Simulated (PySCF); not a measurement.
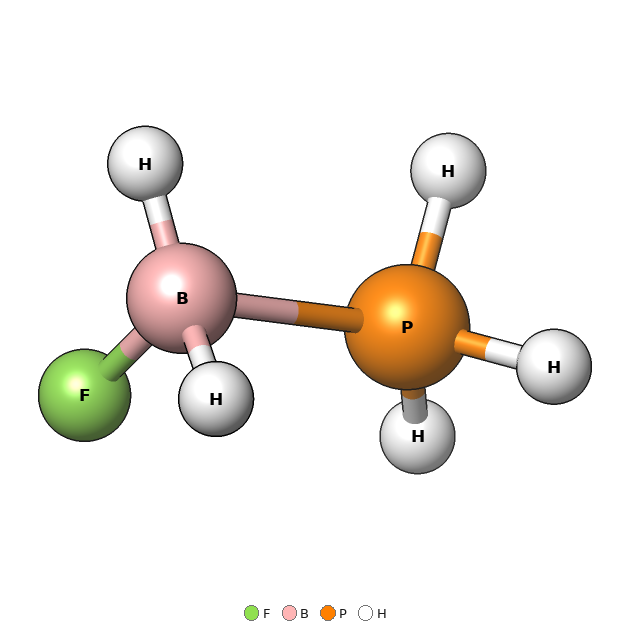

Geometry: a frame of a GFN2-xTB molecular-dynamics simulation, not a minimum. Method: PBE0/pcSseg-1, gas phase (PySCF 2.14.0).

Computed properties:

The species is BFH₅P (`F[BH2-][PH3+]`).
- dipole moment: 4.40 D
- HOMO energy (Kohn–Sham orbital): −7.80 eV
- LUMO energy (Kohn–Sham orbital): −0.22 eV
- HOMO–LUMO gap: 7.59 eV

The PBE0/pcSseg-1 NMR shielding run behind this (8 atoms in its input) took 2.5 s of wall time on one thread of Intel Xeon Platinum 8488C, with a peak memory of 0.38 GiB. The host was shared with other jobs, which can slow a run.
